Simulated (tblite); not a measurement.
Energy and gradient calculation, with input and output: SnCl3F

SnCl3F, SMILES [F][Sn]([Cl])([Cl])[Cl], computed with GFN1-xTB, R-SCC (tblite 0.8.0).

The geometry comes from this level: PBE0-D4/def2-TZVP.

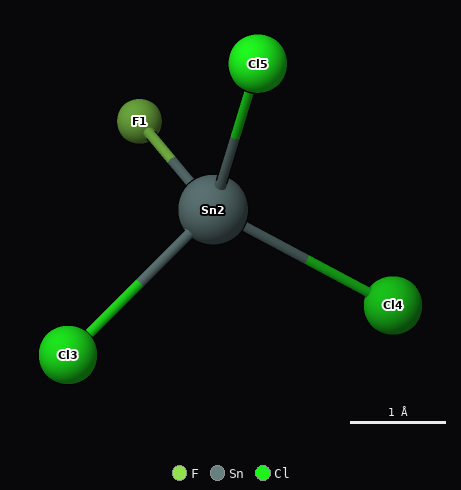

Fig. 1: The structure as given in the input (ball-and-stick view, seen at a tilt; atoms are numbered from 1 in the order of the input). Sticks mark near contacts.

## Input (script.py)
```python
"""GFN1-xTB energy and gradient"""
import json
import numpy as np
from tblite.interface import Calculator

symbols = ["F", "Sn", "Cl", "Cl", "Cl"]
numbers = np.array([9, 50, 17, 17, 17])
positions = np.array([
    [-0.364500, -0.145800, 1.881000],
    [-0.005600, -0.002300, 0.029100],
    [1.736400, -1.396300, -0.436200],
    [-1.895500, -0.628100, -1.080500],
    [0.529300, 2.172500, -0.393500],
]) / 0.529177210903  # angstrom to bohr

calculator = Calculator("GFN1-xTB", numbers, positions, charge=0, uhf=0)
calculator.set("verbosity", 0)
calculator.set("accuracy", 0.1)
sp = calculator.singlepoint()

print(f"total energy: {sp.get('energy') * 627.5095:.8f} kcal/mol")
eps = np.atleast_2d(sp.get("orbital-energies")) * 27.211386
occ = np.atleast_2d(sp.get("orbital-occupations"))
filled = occ.sum(axis=0) if eps.shape[0] == 1 else occ[0]
homo = np.nonzero(filled > 0.5)[0].max()
print(f"HOMO {eps[0, homo]:.4f} eV")
if homo + 1 < eps.shape[1]:
    print(f"LUMO {eps[0, homo + 1]:.4f} eV, gap {eps[0, homo + 1] - eps[0, homo]:.4f} eV")
mu = sp.get("dipole") * 2.541746
print(f"Dipole moment: {np.linalg.norm(mu):.4f} D, components " + " ".join(f"{c:.4f}" for c in mu))
q = sp.get("charges")
g = sp.get("gradient")
print("atom     charge      dE/dx        dE/dy        dE/dz   (Eh/bohr)")
for i, s in enumerate(symbols):
    print(f"{s:<2}{i + 1:<3} {q[i]:9.4f} {g[i, 0]:12.7f} {g[i, 1]:12.7f} {g[i, 2]:12.7f}")
print(f"gradient norm {np.linalg.norm(g):.6f} Eh/bohr")
out = {k: np.asarray(sp.get(k)).tolist() for k in ("energy", "gradient", "charges", "dipole", "orbital-energies", "orbital-occupations")}
out.update(symbols=symbols, positions=(positions * 0.529177210903).tolist())
json.dump(out, open("results.json", "w"))
```

Run on 1 thread of Intel Xeon @ 2.50GHz (Skylake/Cascade Lake), 189 GiB of memory available, shared host.

Launched with:
```bash
python script.py
```

## Log
```
total energy: -12855.88920179 kcal/mol
HOMO -13.1729 eV
LUMO -9.7408 eV, gap 3.4321 eV
Dipole moment: 2.2298 D, components 0.4234 0.1687 -2.1827
atom     charge      dE/dx        dE/dy        dE/dz   (Eh/bohr)
F 1     -0.2983    0.0007541    0.0003025   -0.0038926
Sn2      0.4086   -0.0009629   -0.0003965    0.0050339
Cl3     -0.0367   -0.0026507    0.0024718   -0.0007162
Cl4     -0.0368    0.0034706    0.0011711    0.0003649
Cl5     -0.0368   -0.0006111   -0.0035488   -0.0007900
gradient norm 0.009112 Eh/bohr
```

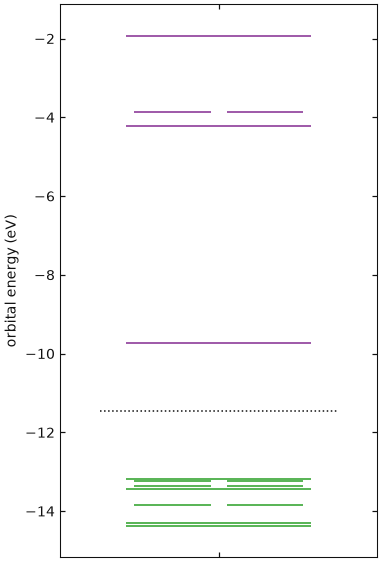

Fig. 2: Orbital energies near the frontier; the dotted line parts filled from empty levels, and levels within 0.02 eV of each other stand side by side. Highest filled −13.17 eV, lowest empty −9.74 eV, 3.43 eV apart.

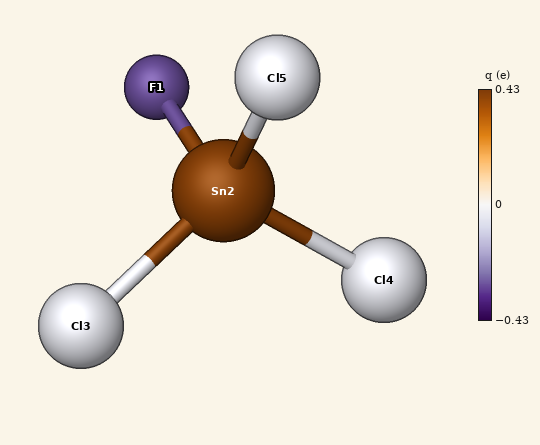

Fig. 3: Mulliken charges, as the colour of each atom (ball-and-stick view, seen at a tilt; atoms are numbered from 1 in the order of the input). By element: F −0.30, Sn +0.41 and Cl −0.04 e.

## Summary

| quantity | value |
| --- | --- |
| outcome | converged |
| total energy | −20.487163 hartree |
| basis functions | 40 |
| largest force | 0.264 eV/Å |
| HOMO | −13.17 eV |
| LUMO | −9.74 eV |
| dipole moment | 2.23 D |
| peak memory | 0.067 GiB |

The tblite run behind this (5 atoms in its input) needed 0.41 s of wall time on one thread of Intel Xeon at 2.5 GHz (Skylake/Cascade Lake). The machine was shared, so the time is rough.
